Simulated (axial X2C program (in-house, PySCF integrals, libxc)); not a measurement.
Energy from the atoms of AtBr⁻ without and with spin-orbit coupling, each for the lowest determinant of its search; each curve counts from its own atoms. Two-component run: Diatomic molecule, all-electron two-component X2C with atomic mean field, collinear spin, one determinant with the occupation by ω held, energies from the lowest atomic determinants, closed shells restricted. Computed with an in-house axial X2C program; basis dyall-av2z; with the Gaunt term; method M06; charged fragment Br-; Ω = 1/2. The other run uses one-electron spin-free X2C with complex orbitals, without the two-electron relativistic terms, so the difference isn't spin-orbit coupling alone; electrons beyond closed shells σ↑. Splines pass through the computed points, which are marked.

Methods: two-component and spin-free.

Order the curves at 2.81 Å, where they differ most.

Answer. spin-free −0.93, two-component −0.44 eV, from lowest to highest.

Give the computed values.

Answer. In eV:
```
bond length (Å)  two-component  spin-free
           2.81          −0.44      −0.93
           2.94          −0.64      −1.10
           3.04          −0.73      −1.17
           3.14          −0.79      −1.20
           3.23          −0.81      −1.21
           3.35          −0.82      −1.19
           3.46          −0.80      −1.16
           3.60          −0.77      −1.11
           3.78          −0.71      −1.03
           4.04          −0.63      −0.92
```

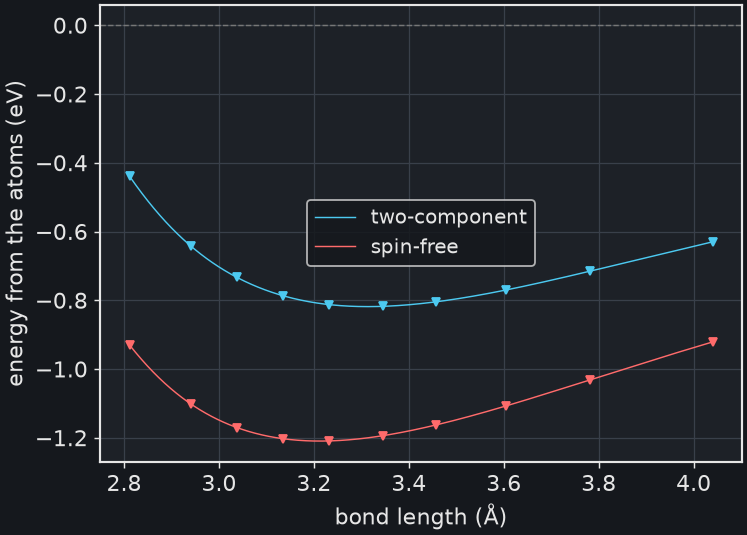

Caveats, for all or some of the runs: functional without a current term on a determinant with orbital currents, of the molecule or an atom.

Run times: of two timed runs behind this (inputs of 2 atoms), the shorter took 20 s of wall time and the longer 29 s, on one thread of Arm Neoverse N1. The hosts were shared, so the times are rough.
